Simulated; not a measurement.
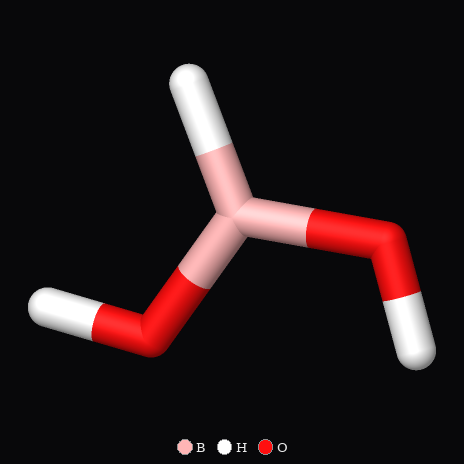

Computed geometry: PBE0-D4/def2-TZVP optimisation. Level of theory: RKS PBE0-D4/def2-TZVPP.

What does the calculation give?

The species is BH₃O₂.
- HOMO energy (Kohn–Sham orbital): −9.41 eV
- LUMO energy (Kohn–Sham orbital): 0.92 eV
- HOMO–LUMO gap: 10.33 eV

Cost: a run of the PBE0-D4/def2-TZVPP calculation behind this (6 atoms in its input) needed 0.65 s of wall time on 4 threads of Arm Neoverse V1. The host was shared with other jobs. The program was a development build.
